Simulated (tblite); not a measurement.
# GFN1-xTB run of Ga2H6 ((H2Ga-mu-H)2)

What is the electronic atomisation energy of Ga2H6 ((H2Ga-mu-H)2) at GFN1-xTB? 

The results are computed with tblite 0.8.0.

14 further runs of the same task are left out: 14 set aside as unsound or not needed.

## 1. The molecule

Ga2H6 has 8 atoms, charge 0, and is taken as a singlet. The shape was relaxed beforehand at GFN1-xTB.

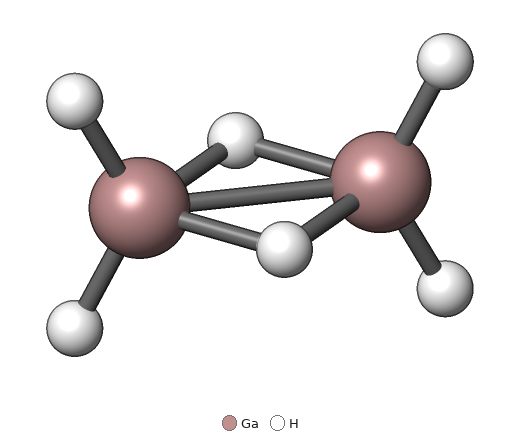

Viewed from a chosen angle; gallium pink, hydrogen white.

## 2. Vibrational wavenumbers at GFN1-xTB

molecule.xyz reads:

```xyz
8
(H2Ga-mu-H)2
Ga     0.721758    -0.942715     0.522648
H      1.780838    -1.595402    -0.381930
H      0.440752    -1.305647     1.990659
H      0.805892     0.814754     0.356070
Ga    -0.721953     0.942849    -0.522884
H     -1.780688     1.595570     0.382002
H     -0.440356     1.304966    -1.991016
H     -0.806262    -0.814363    -0.355548
```

calc.py reads:

```python
# GFN1-xTB harmonic vibrations
import json
import numpy as np
from tblite.interface import Calculator
from tblite.interface import symbols_to_numbers
from ase.data import atomic_masses

symbols = list(map(str, np.loadtxt("molecule.xyz", skiprows=2, usecols=0, dtype=str, ndmin=1)))
numbers = np.array(symbols_to_numbers(symbols))
positions = np.loadtxt("molecule.xyz", skiprows=2, usecols=(1, 2, 3), ndmin=2) / 0.529177210903

xtb = Calculator("GFN1-xTB", numbers, positions, charge=0, uhf=0)
xtb.set("verbosity", 0)
xtb.set("accuracy", 0.01)
sp = xtb.singlepoint()
h = 0.005  # bohr
n = positions.size
H, D = np.zeros((n, n)), np.zeros((n, 3))
for a in range(n):
    g, d = [], []
    for sign in (1, -1):
        x = positions.ravel().copy()
        x[a] += sign * h
        xtb.update(x.reshape(-1, 3))
        y = xtb.singlepoint()
        g.append(y.get('gradient').ravel())
        d.append(y.get('dipole'))
    H[a], D[a] = (g[0] - g[1]) / (2 * h), (d[0] - d[1]) / (2 * h)
mass = np.repeat(atomic_masses[numbers], 3)
H = (H + H.T) / 2 / np.sqrt(np.outer(mass, mass))
# project out translations and rotations
com = positions - atomic_masses[numbers] @ positions / atomic_masses[numbers].sum()
T = [np.tile(v, len(numbers)) for v in np.eye(3)] + [np.cross(com, v).ravel() for v in np.eye(3)]
U, sv, _ = np.linalg.svd((np.array(T) * np.sqrt(mass)).T)
Q = U[:, (sv > 1e-3 * sv.max()).sum():]
w, V = np.linalg.eigh(Q.T @ H @ Q)
freq = np.sign(w) * np.sqrt(np.abs(w)) * 5140.487
inten = (((Q @ V).T / np.sqrt(mass)) @ D) ** 2
inten = inten.sum(axis=1) * 974.88
print(f"E = {sp.get('energy'):.8f} Eh, max gradient {np.abs(sp.get('gradient')).max():.2e} Eh/bohr")
print("mode   frequency/cm^-1   IR/(km/mol)")
for i, (v, s) in enumerate(zip(freq, inten), 1):
    print(f"{i:4d} {v:14.2f} {s:14.3f}")
zpe = freq[freq > 0].sum() / 2 / 219474.63
print(f"imaginary modes: {(freq < -10).sum()}, zero-point energy {zpe:.6f} Eh = {zpe * 2625.4996:.4f} kJ/mol")
out = {k: np.asarray(sp.get(k)).tolist() for k in ("energy", "gradient", "charges", "dipole", "orbital-energies", "orbital-occupations")}
out.update(symbols=symbols, positions=(positions * 0.529177210903).tolist(), frequencies=freq.tolist(), intensities=inten.tolist(), zpe=zpe)
json.dump(out, open("results.json", "w"))
```

Started as:

```
$ python calc.py
```

Standard output:

```text
E = -5.89732585 Eh, max gradient 1.58e-05 Eh/bohr
mode   frequency/cm^-1   IR/(km/mol)
   1         159.83         18.430
   2         215.56          0.000
   3         260.00          0.000
   4         461.62          0.000
   5         473.56          0.000
   6         597.49        796.182
   7         643.56       1520.196
   8         728.61          0.001
   9         783.83        625.377
  10         827.44          0.000
  11        1098.68       1028.687
  12        1127.68        674.641
  13        1134.93          0.079
  14        1360.72          0.000
  15        1951.43          0.072
  16        1954.05       1444.969
  17        1977.92        338.851
  18        1987.72          0.019
imaginary modes: 0, zero-point energy 0.040425 Eh = 106.1365 kJ/mol
```

Run time: 0.99 s. Hardware: 1 thread of Intel Xeon at 2.50GHz (Skylake/Cascade Lake), shared host.

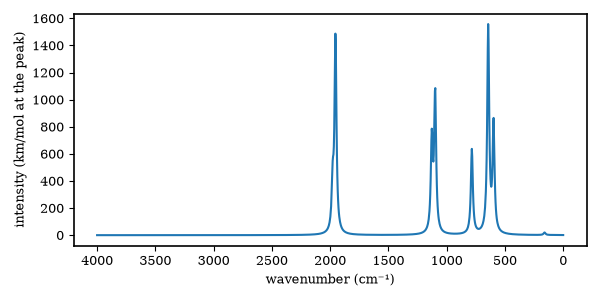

Harmonic infrared spectrum, unscaled, lines broadened by 10 cm⁻¹.

## 3. The Ga atom: a single-point energy at GFN1-xTB

geom.xyz reads:

```xyz
1

Ga     0.000000     0.000000     0.000000
```

script.py reads:

```python
import json
import numpy as np
from tblite.interface import Calculator
from tblite.interface import symbols_to_numbers

symbols = list(map(str, np.loadtxt("geom.xyz", skiprows=2, usecols=0, dtype=str, ndmin=1)))
numbers = np.array(symbols_to_numbers(symbols))
positions = np.loadtxt("geom.xyz", skiprows=2, usecols=(1, 2, 3), ndmin=2) / 0.5291772

calc = Calculator("GFN1-xTB", numbers, positions, charge=0, uhf=1)
calc.set("accuracy", 0.1)
calc.add("spin-polarization", 1.0)
result = calc.singlepoint()

print(f"Energy: {result.get('energy'):.8f} Eh")
eps = np.atleast_2d(result.get("orbital-energies")) * 27.211386
occ = np.atleast_2d(result.get("orbital-occupations"))
filled = occ.sum(axis=0) if eps.shape[0] == 1 else occ[0]
homo = np.nonzero(filled > 0.5)[0].max()
print(f"HOMO {eps[0, homo]:.4f} eV")
if homo + 1 < eps.shape[1]:
    print(f"LUMO {eps[0, homo + 1]:.4f} eV, gap {eps[0, homo + 1] - eps[0, homo]:.4f} eV")
mu = result.get("dipole") * 2.541746
print(f"Dipole moment: {np.linalg.norm(mu):.4f} D, components " + " ".join(f"{c:.4f}" for c in mu))
q = result.get("charges")
print("Charges:", " ".join(f"{s}{i + 1}={c:+.4f}" for i, (s, c) in enumerate(zip(symbols, q))))
out = {k: np.asarray(result.get(k)).tolist() for k in ("energy", "gradient", "charges", "dipole", "orbital-energies", "orbital-occupations")}
out.update(symbols=symbols, positions=(positions * 0.529177210903).tolist())
json.dump(out, open("results.json", "w"))
```

Run the same way, it converges to -1.16266 Eh (log not shown).

## 4. The H atom: a single-point energy at GFN1-xTB

input.xyz reads:

```xyz
1

H      0.000000     0.000000     0.000000
```

script.py reads:

```python
# GFN1-xTB single point with ASE
import json
import numpy as np
from ase.io import read
from tblite.ase import TBLite
from ase.units import Debye

atoms = read("input.xyz")
start = atoms.get_positions()

atoms.calc = TBLite(
    method="GFN1-xTB",
    charge=0,
    multiplicity=2,
    accuracy=0.1,
    spin_polarization=1.0,
)
print(f"E: {atoms.get_potential_energy():.6f} eV")
print(f"Dipole: {np.linalg.norm(atoms.get_dipole_moment()) / Debye:.4f} D")
for a, q in zip(atoms, atoms.get_charges()):
    print(f"{a.symbol}{a.index + 1} {q:+.4f}")
json.dump(dict(energy=atoms.get_potential_energy(), forces=atoms.get_forces().tolist(), dipole=atoms.get_dipole_moment().tolist(), charges=atoms.get_charges().tolist(),
               symbols=atoms.get_chemical_symbols(), start=start.tolist(), final=atoms.positions.tolist()), open("results.json", "w"))
```

Started as:

```
$ python script.py
```

Standard output:

```text
------------------------------------------------------------
  cycle        total energy    energy error   density error
------------------------------------------------------------
      1    -0.4372419744618  -4.3724197E-01   5.0000000E-01
      2    -0.4372419744618   0.0000000E+00   3.0000000E-01
      3    -0.4372419744618   0.0000000E+00   1.7998200E-05
      4    -0.4372419744618   0.0000000E+00   1.4044321E-14
------------------------------------------------------------

 total:                                   0.001 sec
E: -11.897960 eV
Dipole: 0.0000 D
H1 +0.0000
```

Run time: 1.8 s. Hardware: 1 thread of Intel Xeon at 2.50GHz (Skylake/Cascade Lake), shared host; peak memory 0.09 GiB.

## 5. Outcome

Level: GFN1-xTB.

```
                                      quantity         value
                        molecule: total energy   -5.89733 Eh
                       molecule: dipole moment        0.00 D
                         molecule: HOMO energy     -12.36 eV
                         molecule: LUMO energy      -5.43 eV
                       molecule: HOMO–LUMO gap       6.93 eV
            molecule: largest force on an atom    0.001 eV/Å
          molecule: lowest harmonic wavenumber      160 cm⁻¹
         molecule: highest harmonic wavenumber     1988 cm⁻¹
                   molecule: zero-point energy  106.1 kJ/mol
                         Ga atom: total energy   -1.16266 Eh
                        Ga atom: dipole moment        0.00 D
Ga atom: HOMO energy (as the program lists it)     -13.62 eV
Ga atom: LUMO energy (as the program lists it)      -5.22 eV
             Ga atom: largest force on an atom    0.000 eV/Å
                          H atom: total energy   -0.43724 Eh
                         H atom: dipole moment        0.00 D
              H atom: largest force on an atom    0.000 eV/Å
                 electronic atomisation energy     25.811 eV
```

In words: Taking the molecule apart into free atoms costs 25.81 eV (2490 kJ/mol), before zero-point energy and without spin-orbit coupling. Tight-binding and semi-empirical models aren't fitted to free atoms, so this value can be far from the true one. All 18 modes (molecule) are real, so the shape is a minimum at this level. Mulliken charges (molecule) run from -0.10 on H3 to +0.31 on Ga5.
